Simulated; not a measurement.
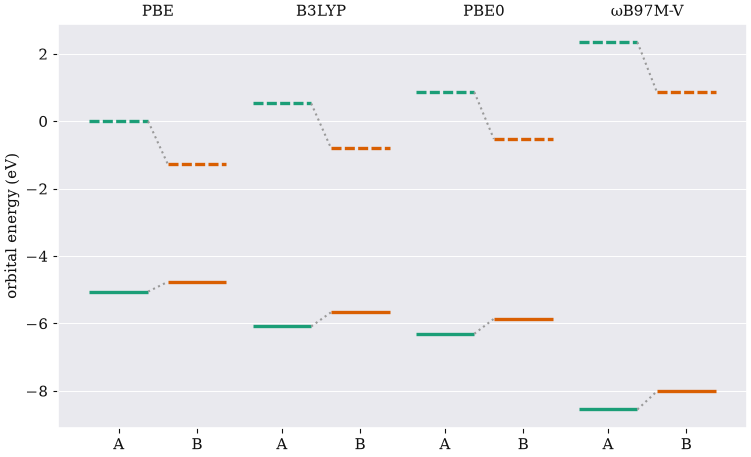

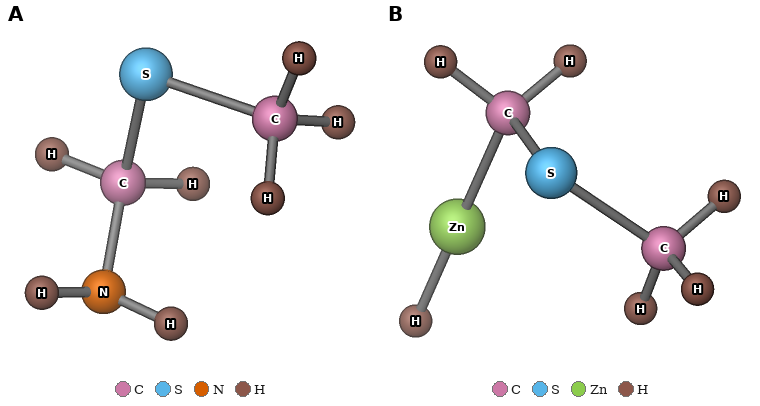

One change: A, C₂H₇NS (SMILES CSCN), becomes B, C₂H₆SZn (SMILES CS[CH2][ZnH]). NH₂ on C is replaced by ZnH. HOMO (solid) and LUMO (dashed) computed in def2-TZVPP at PBE0-D4/def2-TZVP geometries, both minima by their frequencies, gas phase. Empty levels above zero depend strongly on the basis.

Question: What does the change do to HOMO and LUMO?

Answer: PBE: the HOMO rises by 0.29 eV, the LUMO falls by 1.27 eV, and the separation goes from 5.05 to 3.50 eV. B3LYP: the HOMO rises by 0.41 eV, the LUMO falls by 1.31 eV, and the separation goes from 6.61 to 4.89 eV. PBE0: the HOMO rises by 0.44 eV, the LUMO falls by 1.39 eV, and the separation goes from 7.17 to 5.33 eV. ωB97M-V: the HOMO rises by 0.54 eV, the LUMO falls by 1.49 eV, and the separation goes from 10.90 to 8.87 eV.

Question: Do the functionals agree on the effect?

Answer: They agree on the direction for both levels; the HOMO shift lies between 0.29 and 0.54 eV and the LUMO shift between −1.49 and −1.27 eV, while the separations themselves differ by up to 5.8 eV between functionals.

Known limits of this run: one conformer of each flexible molecule.
